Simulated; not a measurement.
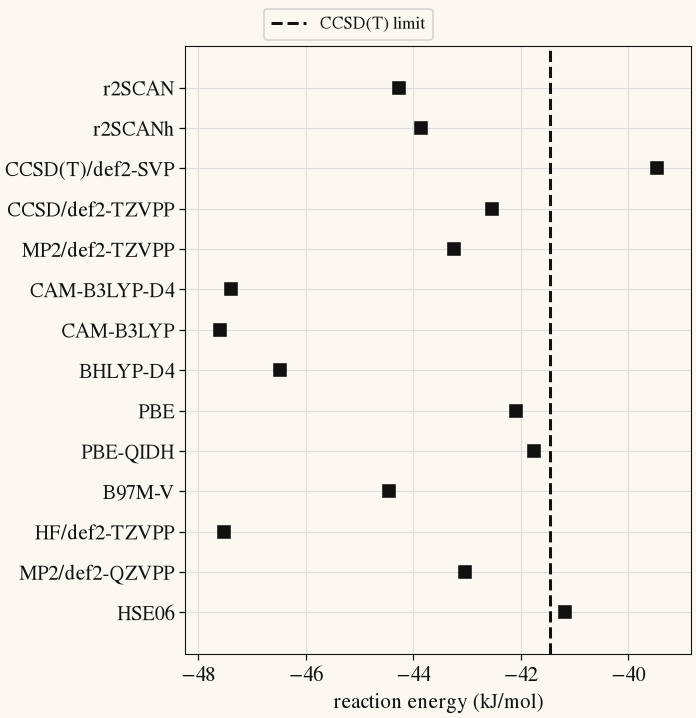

Electronic reaction energy of BSiNH₆O (OBN[SiH3]) + CH₄OS (OCS) → CH₆OSSi ([SiH3]OCS) + BNH₄O (NBO) (SMILES in brackets) at several levels (functionals in def2-TZVPP unless a basis is named), isolated molecules at PBE0-D4 triple-zeta geometries, minima by their frequencies, no zero-point or thermal terms. The line is frozen-core CCSD(T) at the basis limit (MP2 extrapolated from triple and quadruple zeta, plus CCSD(T) less MP2 in a smaller set). PBE-QIDH holds a correlation term that converges slowly with the basis, so part of the distance to the limit is basis error. No dispersion term is added to r2SCAN, r2SCANh, CAM-B3LYP, PBE, PBE-QIDH and HSE06. The distance of CCSD(T)/def2-SVP, CCSD/def2-TZVPP, MP2/def2-TZVPP and MP2/def2-QZVPP to the limit includes basis error.

**What range do the values span, the line included?**

From −47.6 kJ/mol (CAM-B3LYP) to −39.5 kJ/mol (CCSD(T)/def2-SVP).

**Which level comes closest to the line (CCSD(T) limit), and which misses most?**

Closest HSE06 (−41.2 kJ/mol) and PBE-QIDH (−41.8 kJ/mol), against −41.5 kJ/mol; farthest CAM-B3LYP (−47.6 kJ/mol).

Note: one conformer of each flexible molecule.
